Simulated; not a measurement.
# F2H6SW: reaction (ligand exchange), part 2 of 4

Aim: the minimum-energy path and barrier of the reaction (ligand exchange). The ends are relaxed first, then joined by a nudged elastic band. Meant to form: W1–S8, H10–F2; to break: W1–F2, H10–S8. The start is a guess near the saddle point, from which both ends are pulled out.

RKS r2SCANh/def2-SVP. The steps go on from the part before.

## 5. The log goes on: end point A relaxed

The log, continued:

```text
mean field -18182.58263724 eV, -668.1975873213 hartree, gradient 1.7e-5 eV, S^2 0.000000; 0 other end points of the search recorded, 0 dependent functions left out
the calculation of the forces begins
reference -18182.58265728 eV, -668.1975880577 hartree; 27, 27 occupied and 81, 81 virtual orbitals, 1136 factors
relax step  26: F+E_penalty+E_count = -18182.58263724 eV  Δ(F+E_penalty+E_count) = -5.837e-4 eV  max|allowed force component| = 7.293e-2 eV/Å  Δτ_max = 0.0636 Å  (31 SCF iters, accepted)
these checks for a lower state are left out or cut short: starts, cluster_reference, orbital_swaps, neighbouring_geometries, increment
1136 factors; integrals over basis functions are off by at most 3.1e-4 eV
mean field -18182.58294149 eV, -668.1975985023 hartree, gradient 1.4e-5 eV, S^2 0.000000; 0 other end points of the search recorded, 0 dependent functions left out
the calculation of the forces begins
reference -18182.58296153 eV, -668.1975992387 hartree; 27, 27 occupied and 81, 81 virtual orbitals, 1136 factors
relax step  27: F+E_penalty+E_count = -18182.58294149 eV  Δ(F+E_penalty+E_count) = -3.043e-4 eV  max|allowed force component| = 8.166e-2 eV/Å  Δτ_max = 0.0489 Å  (32 SCF iters, accepted)
these checks for a lower state are left out or cut short: starts, cluster_reference, orbital_swaps, neighbouring_geometries, increment
1136 factors; integrals over basis functions are off by at most 3.1e-4 eV
mean field -18182.58330317 eV, -668.1976117938 hartree, gradient 1.3e-5 eV, S^2 0.000000; 0 other end points of the search recorded, 0 dependent functions left out
the calculation of the forces begins
reference -18182.58332320 eV, -668.1976125301 hartree; 27, 27 occupied and 81, 81 virtual orbitals, 1136 factors
relax step  28: F+E_penalty+E_count = -18182.58330317 eV  Δ(F+E_penalty+E_count) = -3.617e-4 eV  max|allowed force component| = 6.722e-2 eV/Å  Δτ_max = 0.0232 Å  (32 SCF iters, accepted)
these checks for a lower state are left out or cut short: starts, cluster_reference, orbital_swaps, neighbouring_geometries, increment
1136 factors; integrals over basis functions are off by at most 3.2e-4 eV
mean field -18182.58382371 eV, -668.1976309232 hartree, gradient 1.3e-5 eV, S^2 0.000000; 0 other end points of the search recorded, 0 dependent functions left out
the calculation of the forces begins
reference -18182.58384373 eV, -668.1976316591 hartree; 27, 27 occupied and 81, 81 virtual orbitals, 1136 factors
relax step  29: F+E_penalty+E_count = -18182.58382371 eV  Δ(F+E_penalty+E_count) = -5.205e-4 eV  max|allowed force component| = 3.361e-2 eV/Å  Δτ_max = 0.0375 Å  (32 SCF iters, accepted)
these checks for a lower state are left out or cut short: starts, cluster_reference, orbital_swaps, neighbouring_geometries, increment
1136 factors; integrals over basis functions are off by at most 3.3e-4 eV
mean field -18182.58401140 eV, -668.1976378209 hartree, gradient 1.5e-5 eV, S^2 0.000000; 0 other end points of the search recorded, 0 dependent functions left out
the calculation of the forces begins
reference -18182.58403141 eV, -668.1976385561 hartree; 27, 27 occupied and 81, 81 virtual orbitals, 1136 factors
relax step  30: F+E_penalty+E_count = -18182.58401140 eV  Δ(F+E_penalty+E_count) = -1.877e-4 eV  max|allowed force component| = 1.084e-1 eV/Å  Δτ_max = 0.0875 Å  (32 SCF iters, accepted)
these checks for a lower state are left out or cut short: starts, cluster_reference, orbital_swaps, neighbouring_geometries, increment
1136 factors; integrals over basis functions are off by at most 3.2e-4 eV
mean field evaluation 224: about -18182.5569 eV, gradient 8.1e-1 eV
mean field -18182.58419342 eV, -668.1976445098 hartree, gradient 1.3e-5 eV, S^2 0.000000; 0 other end points of the search recorded, 0 dependent functions left out
the calculation of the forces begins
reference -18182.58421341 eV, -668.1976452446 hartree; 27, 27 occupied and 81, 81 virtual orbitals, 1136 factors
relax step  31: F+E_penalty+E_count = -18182.58419342 eV  Δ(F+E_penalty+E_count) = -1.820e-4 eV  max|allowed force component| = 6.011e-2 eV/Å  Δτ_max = 0.0127 Å  (33 SCF iters, accepted)
these checks for a lower state are left out or cut short: starts, cluster_reference, orbital_swaps, neighbouring_geometries, increment
1136 factors; integrals over basis functions are off by at most 3.2e-4 eV
mean field -18182.58442629 eV, -668.1976530679 hartree, gradient 1.2e-5 eV, S^2 0.000000; 0 other end points of the search recorded, 0 dependent functions left out
the calculation of the forces begins
reference -18182.58444630 eV, -668.1976538031 hartree; 27, 27 occupied and 81, 81 virtual orbitals, 1136 factors
relax step  32: F+E_penalty+E_count = -18182.58442629 eV  Δ(F+E_penalty+E_count) = -2.329e-4 eV  max|allowed force component| = 1.050e-2 eV/Å  Δτ_max = 0.0112 Å  (33 SCF iters, accepted)
1136 factors; integrals over basis functions are off by at most 3.2e-4 eV
mean field evaluation 256: about -18182.5844 eV, gradient 6.5e-5 eV
mean field -18182.58442629 eV, -668.1976530679 hartree, gradient 1.2e-5 eV, S^2 0.000000; 1 other end points of the search recorded, 0 dependent functions left out
the calculation of the forces begins
reference -18182.58444630 eV, -668.1976538031 hartree; 27, 27 occupied and 81, 81 virtual orbitals, 1136 factors
Total energy: -18182.58444630 eV, -668.1976538031 hartree
Atom 0 at     0.206496     0.041592     0.204639 Å, force     0.010498     0.000702     0.009721 eV/Å
Atom 1 at     1.319120    -0.903435     1.412136 Å, force    -0.001399    -0.001404    -0.004738 eV/Å
Atom 2 at     0.830522    -1.139952    -0.795051 Å, force    -0.005992    -0.004164     0.001701 eV/Å
Atom 3 at     1.069738     0.678707    -1.100954 Å, force    -0.001749    -0.001082    -0.000769 eV/Å
Atom 4 at    -1.460797     0.881553     0.508274 Å, force    -0.000765     0.002811     0.000246 eV/Å
Atom 5 at    -0.636921    -1.382420    -0.014562 Å, force     0.005733    -0.002236    -0.005144 eV/Å
Atom 6 at    -0.557667    -0.244953    -1.250744 Å, force    -0.001526     0.001050    -0.000577 eV/Å
Atom 7 at     1.207717     2.301363     1.544865 Å, force     0.008573     0.003333     0.006926 eV/Å
Atom 8 at     2.474801     1.851722     1.674678 Å, force    -0.009072    -0.000947    -0.004492 eV/Å
Atom 9 at     0.876592     1.920223     2.798218 Å, force    -0.004301     0.001936    -0.002874 eV/Å
Dipole moment:     0.502160     0.635072     0.638349 e Å
```

It took 2 min on 4 threads of Intel Xeon Platinum 8259CL at 2.50GHz (Skylake/Cascade Lake), shared host; peak memory 0.34 GiB.

The steps of the relaxation, one in 2:

| step | energy from step 1 (eV) | largest force component (eV/Å) |
| --- | --- | --- |
| 1 | 0.0000 | 0.9147 |
| 3 | -0.2321 | 0.8109 |
| 5 | -0.3800 | 0.8008 |
| 7 | -0.4114 | 0.2313 |
| 9 | -0.4173 | 0.1056 |
| 11 | -0.4182 | 0.0238 |
| 13 | -0.4190 | 0.1632 |
| 15 | -0.4203 | 0.1269 |
| 17 | -0.4213 | 0.0221 |
| 19 | -0.4225 | 0.0826 |
| 21 | -0.4235 | 0.0858 |
| 23x | -0.4222 | 0.2672 |
| 25 | -0.4246 | 0.0512 |
| 27 | -0.4255 | 0.0817 |
| 29 | -0.4264 | 0.0336 |
| 31 | -0.4268 | 0.0601 |
| 32 | -0.4270 | 0.0105 |

Step 1 is the start. 2 steps were tried and not accepted (23, 24; marked x where the table lists them).

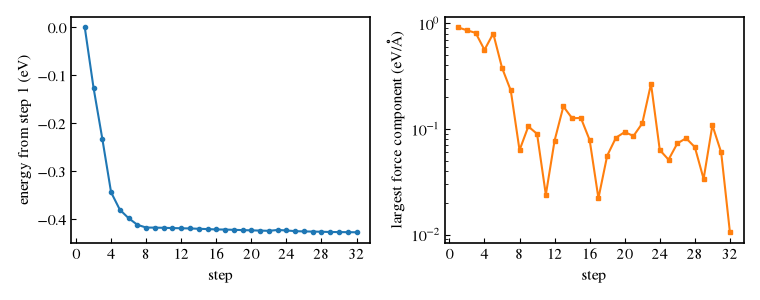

How energy and force went from step to step.

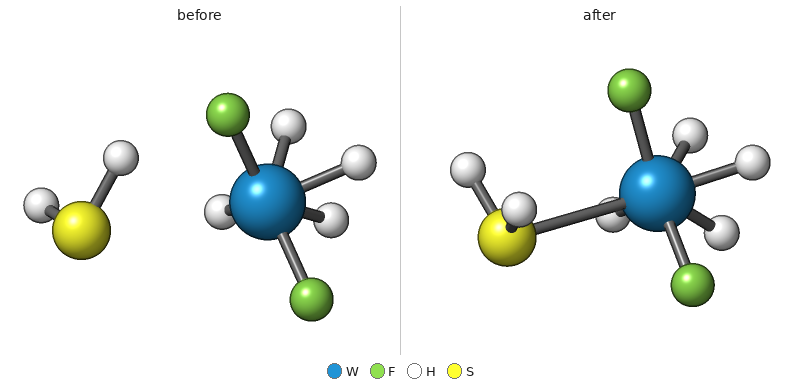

Before and after, at one scale.

After: Bond lengths: W1–F2 1.894 Å, W1–H3 1.669 Å, W1–H4 1.690 Å, W1–F5 1.891 Å, W1–H6 1.669 Å, W1–H7 1.669 Å, W1–S8 2.812 Å, S8–H9 1.351 Å, S8–H10 1.351 Å. Angles (14 of 24 angles, heavy atoms first): F2–W1–F5 129.6°, F2–W1–S8 83.6°, F5–W1–S8 83.1°, F2–W1–H3 79.0°, F2–W1–H4 112.4°, F2–W1–H6 87.4°, F2–W1–H7 137.7°, H3–W1–F5 137.7°, H3–W1–S8 136.2°, H4–W1–F5 114.0°, H4–W1–S8 83.3°, F5–W1–H6 87.4°, F5–W1–H7 79.2°, H6–W1–S8 158.1°.

Pairs that crossed the distance rule for bonds on the way: came closer W1–S8.

## 6. A restrained relaxation towards end B

Springs on the bonds that form and break draw the guess towards this end; the thresholds are loose.

File input.yaml:

```yaml
crystal:
  periodic: [false, false, false]
  atoms:
    - { symbol: W, position_ang: [0.0, 0.0, 0.0] }
    - { symbol: F, position_ang: [0.0, 0.0, 2.2] }
    - { symbol: H, position_ang: [1.72, 0.0, 0.0] }
    - { symbol: H, position_ang: [0.0, 1.72, 0.0] }
    - { symbol: F, position_ang: [-1.85, 0.0, 0.0] }
    - { symbol: H, position_ang: [0.0, -1.72, 0.0] }
    - { symbol: H, position_ang: [0.0, 0.0, -1.72] }
    - { symbol: S, position_ang: [1.7875, 1.8621, 0.8577] }
    - { symbol: H, position_ang: [2.8002, 1.2341, 1.5926] }
    - { symbol: H, position_ang: [0.8719, 0.9082, 2.0512] }
basis:
  gaussian: { orbitals: def2-SVP }
hamiltonian:
  xc: r2scanh
relax:
  f_tol: 0.15
  max_steps: 25
  restrain:
    - { distance: [0, 7], at: 2.42, k: 30.0 }
    - { distance: [9, 1], at: 0.92, k: 30.0 }
    - { distance: [0, 1], at: 3.05, k: 30.0 }
    - { distance: [9, 7], at: 2.6, k: 30.0 }
output:
  orbitals: {}
```

On the command line:

```console
$ dft run input.yaml --threads 4 --pin off --max-ram 5120MiB --backend cpu --events-out ev --progress --plain --runs-dir out
```

The program printed, shortened:

```text
Warning: RAYON_NUM_THREADS=4 ignored (pool sized by the plan → 4); use --threads N
[...]
Functional definition: r2SCANh
[...]
1138 factors; integrals over basis functions are off by at most 3.6e-4 eV
[...]
mean field -18176.96435244 eV, -667.9911191634 hartree, gradient 4.3e-5 eV, S^2 0.000000; 1 other end points of the search recorded, 0 dependent functions left out
[...]
  distance W 0 - S 7 = 2.4111 Å
  distance H 9 - F 1 = 0.9419 Å
  distance W 0 - F 1 = 3.0467 Å
  distance H 9 - S 7 = 2.6028 Å
[...]
1138 factors; integrals over basis functions are off by at most 9.6e-4 eV
mean field -18181.59105444 eV, -668.1611473254 hartree, gradient 2.2e-5 eV, S^2 0.000000; 0 other end points of the search recorded, 0 dependent functions left out
[...]
```

## 7. The output, continued: pulled along the bonds that form and break, towards end B

The log, continued:

```text
reference -18181.59107432 eV, -668.1611480562 hartree; 27, 27 occupied and 81, 81 virtual orbitals, 1138 factors
relax step  11: F+E_penalty+E_count = -18181.59105444 eV  Δ(F+E_penalty+E_count) = -1.527e-1 eV  max|allowed force component| = 1.056e0 eV/Å  E_restraint = 0.00507633 eV  max|allowed force component, restraints' pulls added| = 1.056e0 eV/Å  Δτ_max = 0.1911 Å  (38 SCF iters, accepted)
  distance W 0 - S 7 = 2.4126 Å
  distance H 9 - F 1 = 0.9365 Å
  distance W 0 - F 1 = 3.0483 Å
  distance H 9 - S 7 = 2.6029 Å
these checks for a lower state are left out or cut short: starts, cluster_reference, orbital_swaps, neighbouring_geometries, increment
1138 factors; integrals over basis functions are off by at most 9.6e-4 eV
mean field -18181.68946832 eV, -668.1647639689 hartree, gradient 2.4e-5 eV, S^2 0.000000; 0 other end points of the search recorded, 0 dependent functions left out
the calculation of the forces begins
reference -18181.68948810 eV, -668.1647646958 hartree; 27, 27 occupied and 81, 81 virtual orbitals, 1138 factors
relax step  12: F+E_penalty+E_count = -18181.68946832 eV  Δ(F+E_penalty+E_count) = -9.841e-2 eV  max|allowed force component| = 1.258e0 eV/Å  E_restraint = 0.00192321 eV  max|allowed force component, restraints' pulls added| = 1.258e0 eV/Å  Δτ_max = 0.1950 Å  (37 SCF iters, accepted)
  distance W 0 - S 7 = 2.4125 Å
  distance H 9 - F 1 = 0.9272 Å
  distance W 0 - F 1 = 3.0455 Å
  distance H 9 - S 7 = 2.5994 Å
these checks for a lower state are left out or cut short: starts, cluster_reference, orbital_swaps, neighbouring_geometries, increment
1138 factors; integrals over basis functions are off by at most 9.4e-4 eV
mean field evaluation 128: about -18181.7533 eV, gradient 1.2e-5 eV
mean field -18181.75331780 eV, -668.1671103942 hartree, gradient 1.2e-5 eV, S^2 0.000000; 0 other end points of the search recorded, 0 dependent functions left out
the calculation of the forces begins
reference -18181.75333731 eV, -668.1671111110 hartree; 27, 27 occupied and 81, 81 virtual orbitals, 1138 factors
relax step  13: F+E_penalty+E_count = -18181.75331780 eV  Δ(F+E_penalty+E_count) = -6.385e-2 eV  max|allowed force component| = 8.050e-1 eV/Å  E_restraint = 0.00276517 eV  max|allowed force component, restraints' pulls added| = 6.774e-1 eV/Å  Δτ_max = 0.2000 Å  (37 SCF iters, accepted)
  distance W 0 - S 7 = 2.4099 Å
  distance H 9 - F 1 = 0.9274 Å
  distance W 0 - F 1 = 3.0449 Å
  distance H 9 - S 7 = 2.5984 Å
these checks for a lower state are left out or cut short: starts, cluster_reference, orbital_swaps, neighbouring_geometries, increment
1138 factors; integrals over basis functions are off by at most 9.0e-4 eV
mean field -18181.77065466 eV, -668.1677475121 hartree, gradient 1.6e-5 eV, S^2 0.000000; 0 other end points of the search recorded, 0 dependent functions left out
the calculation of the forces begins
reference -18181.77067417 eV, -668.1677482291 hartree; 27, 27 occupied and 81, 81 virtual orbitals, 1138 factors
relax step  14: F+E_penalty+E_count = -18181.77065466 eV  Δ(F+E_penalty+E_count) = -1.734e-2 eV  max|allowed force component| = 1.983e-1 eV/Å  E_restraint = 0.00251999 eV  max|allowed force component, restraints' pulls added| = 2.700e-1 eV/Å  Δτ_max = 0.2000 Å  (37 SCF iters, accepted)
  distance W 0 - S 7 = 2.4096 Å
  distance H 9 - F 1 = 0.9273 Å
  distance W 0 - F 1 = 3.0500 Å
  distance H 9 - S 7 = 2.5974 Å
these checks for a lower state are left out or cut short: starts, cluster_reference, orbital_swaps, neighbouring_geometries, increment
1138 factors; integrals over basis functions are off by at most 9.3e-4 eV
mean field -18181.73859036 eV, -668.1665691707 hartree, gradient 1.9e-5 eV, S^2 0.000000; 0 other end points of the search recorded, 0 dependent functions left out
the calculation of the forces begins
reference -18181.73861001 eV, -668.1665698929 hartree; 27, 27 occupied and 81, 81 virtual orbitals, 1138 factors
relax step  15: F+E_penalty+E_count = -18181.73859036 eV  Δ(F+E_penalty+E_count) = +3.206e-2 eV  max|allowed force component| = 1.400e0 eV/Å  E_restraint = 0.03241593 eV  max|allowed force component, restraints' pulls added| = 2.458e0 eV/Å  Δτ_max = 0.1553 Å  (38 SCF iters, rejected (line search))
  distance W 0 - S 7 = 2.4114 Å
  distance H 9 - F 1 = 0.9653 Å
  distance W 0 - F 1 = 3.0543 Å
  distance H 9 - S 7 = 2.6039 Å
these checks for a lower state are left out or cut short: starts, cluster_reference, orbital_swaps, neighbouring_geometries, increment
1138 factors; integrals over basis functions are off by at most 9.1e-4 eV
mean field -18181.79901326 eV, -668.1687896714 hartree, gradient 1.6e-5 eV, S^2 0.000000; 0 other end points of the search recorded, 0 dependent functions left out
the calculation of the forces begins
reference -18181.79903282 eV, -668.1687903903 hartree; 27, 27 occupied and 81, 81 virtual orbitals, 1138 factors
relax step  16: F+E_penalty+E_count = -18181.79901326 eV  Δ(F+E_penalty+E_count) = -2.836e-2 eV  max|allowed force component| = 1.763e-1 eV/Å  E_restraint = 0.00313825 eV  max|allowed force component, restraints' pulls added| = 3.325e-1 eV/Å  Δτ_max = 0.0741 Å  (32 SCF iters, accepted)
  distance W 0 - S 7 = 2.4137 Å
  distance H 9 - F 1 = 0.9318 Å
  distance W 0 - F 1 = 3.0461 Å
  distance H 9 - S 7 = 2.5961 Å
these checks for a lower state are left out or cut short: starts, cluster_reference, orbital_swaps, neighbouring_geometries, increment
1138 factors; integrals over basis functions are off by at most 9.4e-4 eV
mean field -18181.80104937 eV, -668.1688644968 hartree, gradient 2.2e-5 eV, S^2 0.000000; 0 other end points of the search recorded, 0 dependent functions left out
the calculation of the forces begins
reference -18181.80106892 eV, -668.1688652153 hartree; 27, 27 occupied and 81, 81 virtual orbitals, 1138 factors
relax step  17: F+E_penalty+E_count = -18181.80104937 eV  Δ(F+E_penalty+E_count) = -2.036e-3 eV  max|allowed force component| = 2.188e-1 eV/Å  E_restraint = 0.00192464 eV  max|allowed force component, restraints' pulls added| = 1.328e-1 eV/Å  Δτ_max = 0.1000 Å  (32 SCF iters, accepted)
  distance W 0 - S 7 = 2.4129 Å
  distance H 9 - F 1 = 0.9283 Å
  distance W 0 - F 1 = 3.0477 Å
  distance H 9 - S 7 = 2.5980 Å
1138 factors; integrals over basis functions are off by at most 9.4e-4 eV
mean field evaluation 160: about -18181.7803 eV, gradient 9.8e-2 eV
mean field -18181.80104937 eV, -668.1688644968 hartree, gradient 2.2e-5 eV, S^2 0.000000; 1 other end points of the search recorded, 0 dependent functions left out
the calculation of the forces begins
reference -18181.80106892 eV, -668.1688652153 hartree; 27, 27 occupied and 81, 81 virtual orbitals, 1138 factors
Total energy: -18181.80106892 eV, -668.1688652153 hartree
Atom 0 at    -0.075033     0.190701    -0.115454 Å, force     0.075642     0.180281     0.197372 eV/Å
Atom 1 at    -0.001595     0.210367     2.931273 Å, force    -0.078893    -0.081352    -0.049267 eV/Å
Atom 2 at     1.391664    -0.584791    -0.081356 Å, force     0.068224    -0.034289     0.022342 eV/Å
Atom 3 at    -0.555124     1.555309     0.755681 Å, force    -0.004970    -0.031374    -0.018473 eV/Å
Atom 4 at    -1.491867    -0.147670    -1.276306 Å, force    -0.001307    -0.012042    -0.076364 eV/Å
Atom 5 at     0.022640    -1.244325     0.754116 Å, force    -0.011572     0.002581     0.006228 eV/Å
Atom 6 at     0.837668     0.335762    -1.497551 Å, force    -0.029696     0.016652     0.024491 eV/Å
Atom 7 at     1.655920     1.738289     0.540949 Å, force    -0.041801    -0.218784     0.049447 eV/Å
Atom 8 at     2.838854     1.163802     0.205875 Å, force    -0.086149     0.054828    -0.037397 eV/Å
Atom 9 at     0.706473     0.786955     2.764274 Å, force     0.110523     0.123498    -0.118380 eV/Å
Dipole moment:     0.210779    -0.019611     0.011170 e Å
```

Run time: 76 s. Hardware: 4 threads of Intel Xeon Platinum 8259CL at 2.50GHz (Skylake/Cascade Lake), shared host; peak memory 0.34 GiB.

The steps of the relaxation:

| step | energy from step 1 (eV) | largest force component (eV/Å) |
| --- | --- | --- |
| 1 | 0.0000 | 4.7369 |
| 2 | -0.0551 | 4.4923 |
| 3 | -0.5174 | 2.3999 |
| 4 | -1.4637 | 3.4210 |
| 5 | -2.7957 | 1.5314 |
| 6 | -3.5555 | 1.1055 |
| 7 | -4.0009 | 0.7660 |
| 8 | -4.2101 | 0.6274 |
| 9 | -4.3507 | 0.8852 |
| 10 | -4.4740 | 0.6538 |
| 11 | -4.6267 | 1.0565 |
| 12 | -4.7251 | 1.2585 |
| 13 | -4.7890 | 0.8050 |
| 14 | -4.8063 | 0.1983 |
| 15x | -4.7742 | 1.4005 |
| 16 | -4.8347 | 0.1763 |
| 17 | -4.8367 | 0.2188 |

Step 1 is the start. 1 step was tried and not accepted (15; marked x where the table lists them). Energies and forces in the table leave out the springs, which the log lists apart; the run stops on the force with the springs' pull added.

After: Bond lengths: W1–H3 1.659 Å, W1–H4 1.689 Å, W1–F5 1.863 Å, W1–H6 1.681 Å, W1–H7 1.663 Å, W1–S8 2.413 Å, S8–H9 1.357 Å, F2–H10 0.928 Å. Angles (14 of 16 angles, heavy atoms first): F5–W1–S8 146.3°, H3–W1–F5 126.9°, H3–W1–S8 70.1°, H4–W1–F5 104.6°, H4–W1–S8 63.0°, F5–W1–H6 102.2°, F5–W1–H7 85.1°, H6–W1–S8 111.4°, H7–W1–S8 77.1°, W1–S8–H9 106.7°, H3–W1–H4 128.2°, H3–W1–H6 62.5°, H3–W1–H7 64.7°, H4–W1–H6 116.1°.

Pairs that crossed the distance rule for bonds on the way: came closer F2–H10; moved apart W1–F2.

(Continued in part 3 of 4.)
